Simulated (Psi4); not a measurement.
Molecule: BH₂O₂F, SMILES OB(O)F.

```xyz
6

O     -0.4718     0.9430    -0.1802
B     -0.0016    -0.3315    -0.0631
O      1.0288    -0.6372     0.7606
F     -0.5575    -1.3261    -0.7717
H     -1.2089     1.0133    -0.8035
H      1.3616     0.1420     1.2283
```

Unscaled harmonic wavenumbers and double-harmonic intensities, B3LYP/pcseg-1 in Psi4 1.11, at a geometry relaxed at this level, isolated molecule. Lorentzian lines of 8 cm⁻¹ full width. Close modes add up in the curve.

Q: Predict the infrared spectrum.

A: The most intense lines lie at 1427.4 cm⁻¹ (469.0 km/mol), 1482.4 cm⁻¹ (432.4 km/mol) and 484.0 cm⁻¹ (225.4 km/mol). It has no imaginary mode, so it is a minimum.

```
  cm⁻¹  km/mol
 430.7    34.5
 446.3     8.5
 484.0   225.4
 560.0     3.8
 673.9   113.1
 873.1    11.5
1004.0   123.9
1012.6   104.1
1427.4   469.0
1482.4   432.4
3825.7   122.6
3829.5    73.2
```

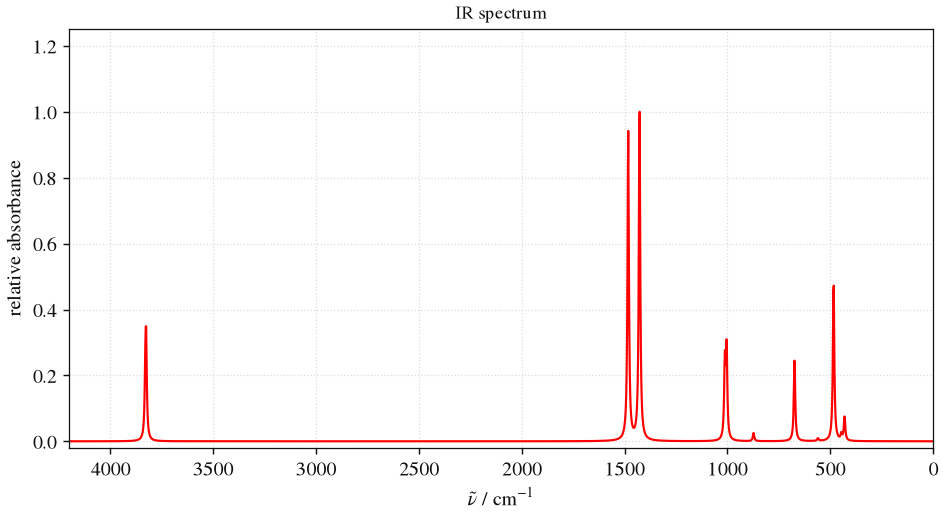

Note: double-zeta basis.

Timing: the Psi4 run behind this (6 atoms in its input) took 2.8 min of wall time on one thread of Intel Xeon Platinum 8259CL (Skylake/Cascade Lake). The host was shared with other jobs.
